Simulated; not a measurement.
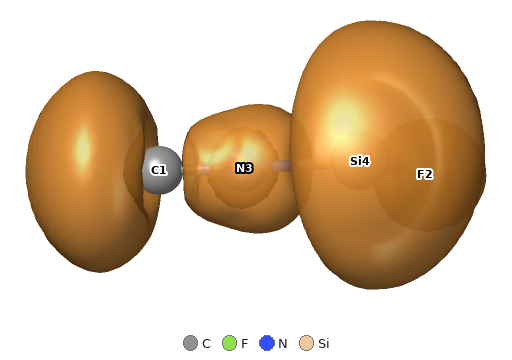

Figure. CFNSi. Isosurface of the ELF at 0.75 (orange), seen from one side. Core shells and regions of very low density are left out.

Geometry: PBE0-D4/def2-TZVP.

The calculation used isolated molecule in a Gaussian basis; Kohn-Sham density functional theory, functional PBE0.

Question: Where are the electrons localised?

Answer: At this value the surface marks out one region on N in which the atom's valence shell and bonds are merged, one lobe on C, pointing away from the bonds (lone pairs), one lobe on Si, pointing away from the bonds (lone pairs) and one region wrapped around F (its lone pairs, merged into a ring or cap).

Values along some short contacts:
C–N (1.18 Å): the ELF peaks at about 0.90 between the atoms (a short, multiple covalent bond). Si–F (1.60 Å): the ELF peaks at about 0.85 in the valence shell of F, 0.6 Å from its nucleus, and is about 0.45 at the midpoint.

Timing: the run behind this (4 atoms in its input) took 2 s of wall time on 2 threads of Arm Neoverse V2. Launch command: `dft run input.yaml --threads 2 --pin off --max-ram 4350MiB --events-out events.jsonl --progress --plain --runs-dir runs`. The host was shared with other jobs. The program was a development build.
